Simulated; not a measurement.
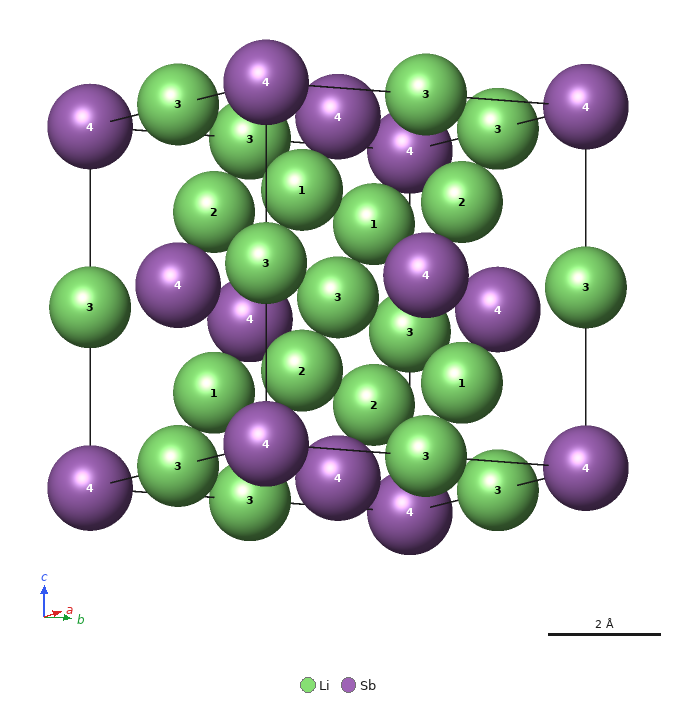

*The structure as given in the input (spheres-only view of the cell 4 times as large as that of the calculation, set on its symmetry axes, seen at an oblique angle; atoms are numbered from 1 in the order of the input).*

**Run report: Li3Sb, Wannier-function calculation**

- system: Li3Sb (Fm-3m, 4 atoms in the cell)
- method: DFT, PBE, plane waves, PAW, no spin polarisation

The structure was built on a prototype by a generator. The geometry comes from this level: r2SCAN. It belongs to a series of runs on one base structure; here: one more shell. Figures and captions count atoms from 1; the log counts them from 0 in places.

Input
```yaml
crystal:
  lattice:
    - [0.0, 3.2716755499, 3.2716755499]
    - [3.2716755499, 0.0, 3.2716755499]
    - [3.2716755499, 3.2716755499, 0.0]
  atoms:
    - { symbol: Li, position: [0.25, 0.25, 0.25] }
    - { symbol: Li, position: [0.75, 0.75, 0.75] }
    - { symbol: Li, position: [0.5, 0.5, 0.5] }
    - { symbol: Sb, position: [0.0, 0.0, 0.0] }
kpoints:
  mp_grid: { grid: [6, 6, 6] }
  band_path:
    path:
      - [[0.0, 0.0, 0.0], [0.5, 2.890484162932e-17, 0.5], [0.625, 0.25, 0.625]]
      - [[0.375, 0.375, 0.75], [0.0, 0.0, 0.0], [0.5, 0.5, 0.5], [0.5, 0.25, 0.75], [0.5, 2.890484162932e-17, 0.5]]
    npoints: 10
hamiltonian:
  xc: pbe
scf:
  occupations: { method: fixed }
  n_extra_bands: 16
output:
  forces: false
  stress: false
  eigenvalues: true
  wannier:
    kmesh: [4, 4, 4]
    projections:
      - { species: Sb, l: s, shell: 5 }
      - { species: Sb, l: p, shell: 5 }
      - { species: Li, l: s, shell: 2 }
      - { species: Li, l: p, shell: 2 }
    minimise: true
    write_hr: true
    conv_tol: 1.0e-08
    max_iter: 1000
    disentanglement: { window: [-20.42, 22.29], frozen_window: [-2.42, 7.79] }
```

File wannier.win
```
! dft wannier90 interface
! projections by site (counted from 0) and shell: 3 5S, 3 5P, 0 2S, 1 2S, 2 2S, 0 2P, 1 2P, 2 2P
! states of the run's bands (counted from 1): 1-30
num_bands = 30
num_wann  = 16
num_iter  = 2000
conv_tol = 1e-8
conv_window = 5
dis_win_min = -20.42
dis_win_max = 22.29
dis_froz_min = -2.42
dis_froz_max = 7.79
dis_num_iter = 10000
guiding_centres = true
write_hr = true

begin unit_cell_cart
Ang
                      0.0             3.2716755499             3.2716755499
             3.2716755499                      0.0             3.2716755499
             3.2716755499             3.2716755499                      0.0
end unit_cell_cart

begin atoms_frac
Li                      0.25                     0.25                     0.25
Li                      0.75                     0.75                     0.75
Li                       0.5                      0.5                      0.5
Sb                       0.0                      0.0                      0.0
end atoms_frac

mp_grid = 4 4 4
```

Machine: 4 threads of Arm Neoverse N1, 98 GiB of memory available, shared host.

Run as:
```bash
dft run input.yaml --threads 4 --pin off --max-ram 3686MiB --backend cpu --events-out ev --progress --plain --runs-dir out
```

What the program printed
```
Li: the file doesn't list 2p, so it is added from the neutral free atom; the dataset's partial waves leave at most 2.1e-5 of an orbital's norm unspanned inside its sphere
scf.n_extra_bands = 16 over 12 filled bands (N_el = 24.0): the run solves 28 bands
Engine: dft, aarch64-unknown-linux-gnu
Pseudopotentials: kind: paw
Pseudopotential: Li, paw, valence charge 3, recommended cutoff 420 eV (normal), Li.paw
Pseudopotential: Sb, paw, valence charge 15, recommended cutoff 420 eV (normal), Sb.paw
Functional definition: PBE
  parameter kappa = 0.804
  parameter beta = 0.06672455060314922
  exchange = pbe_x(kappa = kappa, mu = beta*pi^2/3)
  correlation = pbe_c(beta = beta)
Crystal: 4 atoms, lattice volume = 70.039 Å³
Basis set: ecut = 420 eV, 1363 PW (Γ)
Bands: 28, of which v1, the nominal top of the filled ones, is band 12 counted from 1 (11 counted from 0)
Symmetry: 48 space group operations
Space group: Fm-3m (ITA 225), of the structure as read, at distance tolerance 4.1e-5 Å
k-points: 16 of 216
Non-local potential: Li, projectors of the file, l = 0: 3, l = 1: 2, l = 2: 1
Non-local potential: Sb, projectors of the file, l = 0: 2, l = 1: 2, l = 2: 2, l = 3: 2
PAW form: soft (Blöchl's): semilocal exchange-correlation on the pseudo side does not see the compensation charge
PAW one-centre angular grid: Li, 110 points (default); XC on 64 Gauss nodes
PAW one-centre angular grid: Sb, 590 points (default); XC on 64 Gauss nodes
Initial density: superposition of atomic densities (neutral atoms: chi_scale 0, normalization atom), corrected by the library's trained network
Initial wavefunctions: pseudopotential atomic-orbital guess
Functional: x = pbe(κ = 0.804, μ = 0.2195149727645171), c = pbe(β = 0.06672455060314922)
SCF iter   1: F=—  HF=-7101.121108 eV  |F-HF|=—  |Δ(HF+E_count)|=         —  Δρ=2.50e-3  dr2=1.01e-2  ethr=1.77e-3  ⟨swp⟩=5.0  Hψ=1591  notcnv=0  defer=213
preconditioner: auto → none  [insulator: Δε(μ)=0.660 eV  Ē_g=13.195 eV  n_scr=14 (ndim 8)  ℏωp=12.5 eV  f_vac=0.000  ε∞_Penn≈1.9]
SCF iter   2: F=—  HF=-7101.116873 eV  |F-HF|=—  |Δ(HF+E_count)|=   4.24e-3  Δρ=7.64e-4  dr2=5.67e-4  ethr=4.20e-5  ⟨swp⟩=2.0  Hψ=612  notcnv=0  defer=220
SCF iter   3: F=—  HF=-7101.116895 eV  |F-HF|=—  |Δ(HF+E_count)|=   2.20e-5  Δρ=2.58e-4  dr2=3.34e-5  ethr=2.36e-6  ⟨swp⟩=2.0  Hψ=392  notcnv=0  defer=220
SCF iter   4: F=—  HF=-7101.116934 eV  |F-HF|=—  |Δ(HF+E_count)|=   3.90e-5  Δρ=2.14e-4  dr2=7.16e-5  ethr=1.39e-7  ⟨swp⟩=2.2  Hψ=462  notcnv=0  defer=190
SCF iter   5: F=—  HF=-7101.116903 eV  |F-HF|=—  |Δ(HF+E_count)|=   3.05e-5  Δρ=6.11e-5  dr2=6.35e-6  ethr=1.39e-7  ⟨swp⟩=2.0  Hψ=439  notcnv=0  defer=176
SCF iter   6: F=—  HF=-7101.116901 eV  |F-HF|=—  |Δ(HF+E_count)|=   2.71e-6  Δρ=8.74e-6  dr2=1.27e-7  ethr=2.65e-8  ⟨swp⟩=2.8  Hψ=428  notcnv=0  defer=176
SCF iter   7: F=-7101.116901 eV  HF=-7101.116901 eV  |F-HF|=1.33e-9  |Δ(HF+E_count)|=   5.77e-8  Δρ=8.79e-7  dr2=1.32e-9  ethr=4.17e-10  ⟨swp⟩=8.8  Hψ=2379  notcnv=0
SCF 1 converged in 7 iterations: F = -7101.116901 eV  dr2 = 1.32e-9
  greatest PAW one-centre occupation: 1.000 electrons in one spin orbital (limit 2), on the Li atom at site 1 (counted from 0), in its partial waves of l = 0
```

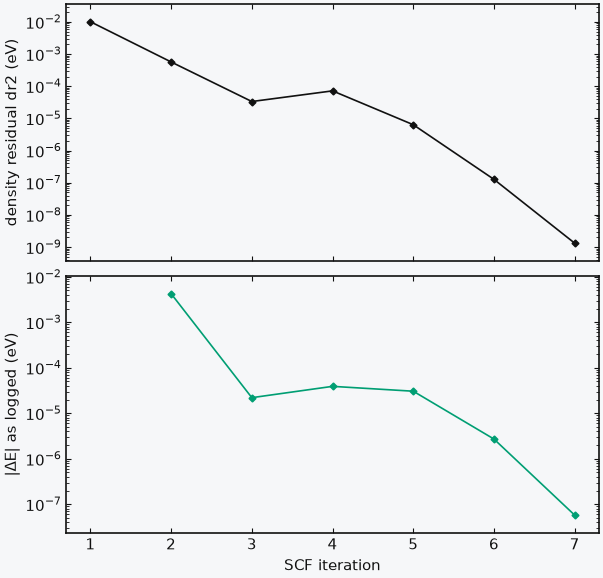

*Convergence of the self-consistent field: density residual dr2 and size of the energy change against the SCF iteration.*

The residual comes down, with one marked jump up, by a factor of about 2, at step 4.

```
NSCF: frozen V_eff on 62 k-points
NSCF: frozen V_eff on 11 k-points
the Wannier pass solved 11 of the 64 points of its mesh, and has the states at the others by symmetry: states obtained by the crystal's operations at points that were solved too leave a residual of 2.56e-13 eV (read by the count's bands and the next), within 6.67e-6 eV
NSCF: frozen V_eff on 11 k-points
the Wannier pass solved 11 of the 64 points of its mesh, and has the states at the others by symmetry: states obtained by the crystal's operations at points that were solved too leave a residual of 4.82e-13 eV (read by the count's bands and the next), within 6.67e-6 eV
SCF converged after 7 iterations
Free energy (F): -7101.116901 eV
Harris-Foulkes:  -7101.116901 eV  (|F-HF|=1.33e-9)
Internal energy: -7101.116901 eV  (E = F + TS)
E sigma→0 (E₀):  -7101.116901 eV
Fermi energy:    5.577838 eV
--- Per-component energies (eV) ---
  E_band       = -452.306000
  E_kinetic    = 274.293667
  E_local      = -2156.883625  (includes V_loc(G=0)·N_el)
  E_nonlocal   = 263.920397
  E_hartree    = 920.915648
  E_xc         = -171.430997
  E_vxc        = -138.966085  (∫ρ·V_xc dr)
  E_paw        = -4640.535764  (= ΣΔE_a)
  E_vpaw       = -536.503489  (= ΣTr[D̂ρ^β])
  E_aug_tail   = 0.000036  (compensation charges beyond the density's cutoff)
  E_ewald      = -1591.396263
  E_smearing   = -0.000000  (= −TS)
  E_closure    = -0.000000  (closes the sum)
  Σ components = -7101.116901   (vs F -7101.116901, Δ=0.00e0)
--- Band table (eV; the first three rows and the last of 16) ---
  k-point 0: bands = ["-41.3434", "-40.4689", "-40.4601", "-22.2979", "-22.2979", "-22.2979", "-22.2862", "-22.2862", "-3.7300", "5.5778", "5.5778", "5.5778", "7.8844", "8.5625", "8.5625", "8.5625", "10.5787", "10.5787", "10.5787", "12.7986", "12.7986", "14.5595", "19.2805", "20.9816", "20.9816", "20.9816", "24.7845", "24.7845"]
  k-point 1: bands = ["-41.3433", "-40.4684", "-40.4607", "-22.2976", "-22.2976", "-22.2975", "-22.2862", "-22.2862", "-3.5887", "4.0944", "5.3506", "5.3506", "8.0838", "8.8443", "8.8443", "9.9267", "10.0168", "10.0168", "11.1366", "14.4226", "14.4226", "14.8586", "19.1796", "19.6025", "19.7948", "19.7948", "23.0782", "23.0782"]
  k-point 2: bands = ["-41.3431", "-40.4668", "-40.4624", "-22.2969", "-22.2969", "-22.2968", "-22.2861", "-22.2861", "-3.2534", "2.4277", "5.0433", "5.0433", "7.9719", "8.1676", "8.1676", "11.0971", "11.3996", "11.3996", "13.1433", "16.1455", "16.7740", "16.7740", "17.0858", "17.3498", "17.3498", "19.5288", "23.3956", "23.3956"]
  k-point 15: bands = ["-41.3429", "-40.4654", "-40.4639", "-22.2970", "-22.2957", "-22.2951", "-22.2867", "-22.2854", "-2.7722", "2.4599", "3.0370", "3.1515", "7.4781", "9.5794", "10.1821", "11.8858", "12.9404", "13.8566", "14.5030", "15.5930", "15.8415", "17.4686", "17.6219", "17.6941", "18.9452", "19.4607", "20.7902", "20.8794"]
Wannier search: line search 1 of at most 1000: gauge-dependent spread (as the search counts it) 15.8326961 Å², largest recent change 8.1e0 Å² and fall left 4.6e-2 Å² against conv_tol 1.0e-8 Å², 0 stops escaped
```

File wannier.spreads.toml
```
omega_i_ang2 = 25.3059701168649
omega_d_ang2 = 0.007429572722535258
omega_od_ang2 = 8.30344333117132
omega_total_ang2 = 33.61684302075875
least_projectability = 0.7084921500866804
b_vectors_match_mmn = true
n_iter = 51
converged = true
rejected_fitted_steps = 0
dis_converged = true
dis_n_iter = 39
dis_n_moved = 0
dis_level_miss = 0.009547144672461455

[[wannier]]
r = [-0.34435117680509875, 0.34432951201566103, 0.3443334727062978]
spread = 1.912169493170645

[[wannier]]
r = [0.34434878558907384, -0.344322696578004, 0.34434198925512305]
spread = 1.9121707877317697

[[wannier]]
r = [0.34432655122288286, 0.34434589686621553, -0.34433949942439546]
spread = 1.9121732401390865

[[wannier]]
r = [-0.3443242501905108, -0.3443527362285046, -0.34433581568341265]
spread = 1.9121736767220758

[[wannier]]
r = [5.36949615799904, 5.369492517136763, 5.369489978984104]
spread = 2.116088518813669

[[wannier]]
r = [4.445535016035139, 4.445534698839344, 5.369496020092627]
spread = 2.1160886941453896

[[wannier]]
r = [4.44553250242512, 5.36949356277724, 4.445535465981872]
spread = 2.1160899904882484

[[wannier]]
r = [5.369489959531394, 4.445532663690774, 4.445531885318958]
spread = 2.1160912452872225

[[wannier]]
r = [1.167180146556314, 2.1044948560194725, 2.104493755186745]
spread = 2.1223669407310606

[[wannier]]
r = [2.1044946632478148, 1.1671814686344266, 2.1044952007215767]
spread = 2.1223675852881545

[[wannier]]
r = [1.1671819457038033, 1.1671807548731867, 1.167181122671831]
spread = 2.122368592575077

[[wannier]]
r = [2.104494153505296, 2.104494056099184, 1.1671811563202705]
spread = 2.122369594252529

[[wannier]]
r = [2.8571957014723206, 2.8571901554643993, 2.8571872764372013]
spread = 2.253579346370465

[[wannier]]
r = [2.8571874901310514, 3.686151717906284, 3.6861648312903155]
spread = 2.2535797797274526

[[wannier]]
r = [3.686165398053074, 2.857192839787931, 3.6861543638887824]
spread = 2.253582730583794

[[wannier]]
r = [3.6861540574920117, 3.6861677437214793, 2.857195544257896]
spread = 2.253582804732112

[[curvature_check]]
after_line_search = 13
omega_tilde_before_ang2 = 15.709719769576248
krylov_steps = 120
lowest_ritz_value_ang2 = -4.393411021366912
residual_ang2 = 1.32810440934037e-10
settled = true
first_negative_step = 3
curvature_along_ang2 = -1.3752390077915384
angle_rad = 1.5707963267948966
omega_tilde_after_ang2 = 11.209822662937606
outcome = "escaped"

[[curvature_check]]
after_line_search = 51
omega_tilde_before_ang2 = 8.310872903893854
krylov_steps = 68
lowest_ritz_value_ang2 = 0.07632213571240005
residual_ang2 = 3.9203393292843115e-10
settled = true
outcome = "no-negative-curvature"
```

Summary

```json
{"quantity": "outcome", "value": "converged"}
{"quantity": "space group (tolerance 0.01 Å)", "value": "Fm-3m (225)"}
{"quantity": "electrons treated", "value": "24"}
{"quantity": "free energy", "value": "−7101.1169 eV"}
{"quantity": "total spread of the Wannier functions", "value": "33.617 Å²"}
{"quantity": "Fermi energy", "value": "5.578 eV"}
{"quantity": "gap on the k-point mesh", "value": "0.72 eV"}
{"quantity": "wall time", "value": "6.4 s (CPU time 21 s)"}
{"quantity": "peak memory", "value": "0.36 GiB"}
```

Settings chosen away from the usual ones: one more shell.
